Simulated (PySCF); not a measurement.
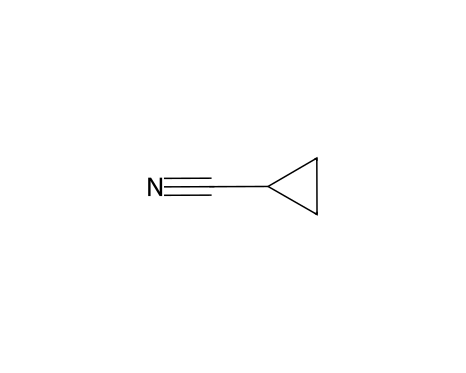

A structural formula.

Question: Write the SMILES.

Answer: N#CC1CC1

Question: Give the formula, hydrogens included.

Answer: C4H5N.

Question: An optimisation with PBE0-D3(BJ)/def2-SVP gave a structure of which point group?

Answer: Cs.

More results for the same structure follow; atom numbers are the same in all pictures, views and colours differ. The computed structure is the end point of a PBE0-D3(BJ)/def2-SVP optimisation. No frequency run is at hand to confirm it as a minimum.

### NMR shielding

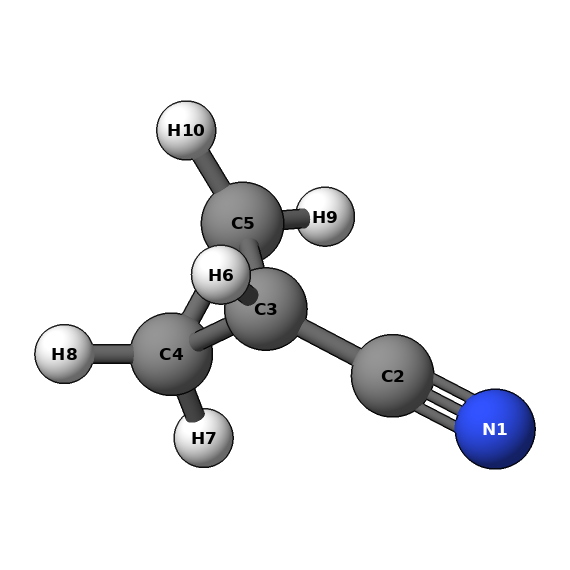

The questions are on isotropic NMR shieldings of the C atoms. No frequency run is at hand to confirm it as a minimum. Method: GIAO PBE0/pcSseg-1 NMR shielding, non-relativistic, gas phase (PySCF 2.14.0).

Question: Which C atom is the most shielded (lowest chemical shift)?

Answer: C3 (186.6 ppm).

Question: Which C atom is the least shielded (highest chemical shift)?

Answer: C2 (57.7 ppm).

Question: How wide is the range of C shifts?

Answer: 128.9 ppm.

List the isotropic NMR shieldings of the C atoms.

| atom | σ (ppm) |
| --- | --- |
| C2 | 57.7 |
| C3 | 186.6 |
| C4 | 175.3 |
| C5 | 175.2 |

### Spin–spin coupling

No frequency run is at hand to confirm it as a minimum. Method: B3LYP/pcJ-1 indirect spin-spin coupling, non-relativistic, gas phase (PySCF 2.14.0). Isotopes: 13C, 1H, 15N.

Give the spin–spin coupling constants of these pairs, with the number of bonds between them: N1/C2, N1/C3, N1/C4, N1/H6, N1/C5.

```
  pair  bonds apart  J (Hz)
N1, C2            1   −19.2
N1, C3            2     3.5
N1, C4            3    −0.5
N1, H6            3    −1.4
N1, C5            3    −0.6
```

### Quadrupole coupling

No frequency run is at hand to confirm it as a minimum. Electric field gradients from the ground-state density, B3LYP/pcJ-1 (PySCF 2.14.0), non-relativistic apart from any core potentials.

Give the largest field-gradient component, the quadrupole coupling constant and the asymmetry for 14N at N1 (Q = 20.44 mb), 2H at H6 (Q = 2.86 mb), 2H at H7 (Q = 2.86 mb).

| atom | V_zz (a.u.) | e²qQ/h (MHz) | η |
| --- | --- | --- | --- |
| N1 | −0.921 | −4.42 | 0.18 |
| H6 | 0.287 | 0.193 | 0.13 |
| H7 | 0.291 | 0.195 | 0.08 |

Wall times with 10 atoms in the input: PBE0/pcSseg-1 NMR shielding, 6.5 s; B3LYP/pcJ-1 indirect spin-spin coupling, 12 s; PBE0-D3(BJ)/def2-SVP geometry optimisation, 12 s. They ran on one thread (processor not recorded). The times give a sense of scale, and aren't a controlled comparison.
